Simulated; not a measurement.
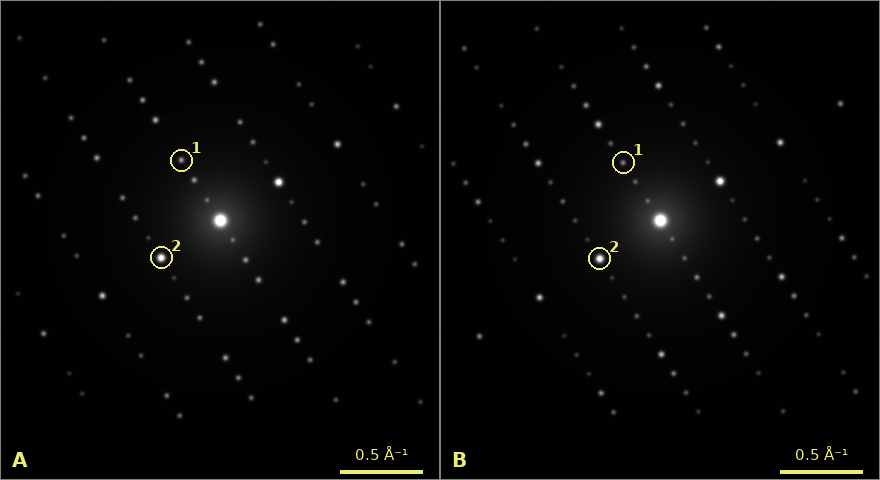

Kinematic electron diffraction patterns (120 kV, B = 0.5 Å², same scale) along [1-10] of the run's own cell, for the start and the end of one relaxation of Ag2Sb3 with DFT PBE, scalar-relativistic, plane waves, PAW. k mesh 12×12×6. The start is a generated model structure, and the relaxation ends in the nearest stationary point of its symmetry, not necessarily the ground state. Spot 1 is 0 0 -3 and spot 2 is 1 1 0 in both.

Start structure:

```
Ag Sb
1.0
     4.66154    0.00000    0.00000
    -2.33077    4.03702    0.00000
     0.00000    0.00000    6.85379
Ag Sb
2 3
Direct
  0.33333 0.66667 0.20212
  0.66667 0.33333 0.79788
  0.00000 0.00000 0.00000
  0.33333 0.66667 0.64581
  0.66667 0.33333 0.35419
```

**Which pattern belongs to the start structure, and which to the relaxed one?**

A is the start: its cell gives d(1) = 2.285 Å, d(2) = 2.331 Å and an angle of 90.0°. B is the relaxed structure, with d(1) = 2.388 Å (+4.5 %), d(2) = 2.277 Å (-2.3 %) and 90.0°.

**Name reflections whose intensity changes strongly on relaxation.**

0 0 4 comes into sight; 0 0 3 goes from 8.8 to 4.4 % of the strongest spot; 0 0 5 goes from 14 to 26 % of the strongest spot; 1 1 -5 goes from 9.5 to 17 % of the strongest spot.

**Summarise the relaxation behind the change.**

The volume changed by -0.3 % to 25.73 Å³ an atom; with the mean shift removed, the atoms moved by up to 0.11 Å relative to the cell; the space group stayed P-3m1 (No. 164); the free energy fell by 4 meV an atom. Relaxed cell: a = 4.553 Å, b = 4.553 Å, c = 7.165 Å, α = 90.00°, β = 90.00°, γ = 120.00°.

Time and hardware: the PBE cell relaxation behind this (5 atoms in its input) took 6.2 min of wall time on one thread of Arm Neoverse V1, with a peak memory of 0.67 GiB. The command was `dft run input.yaml --threads 1 --pin off --max-ram 2560MiB --backend cpu --events-out ev --progress --plain --runs-dir out`. The host was shared, so the time is rough. The program was a development build.
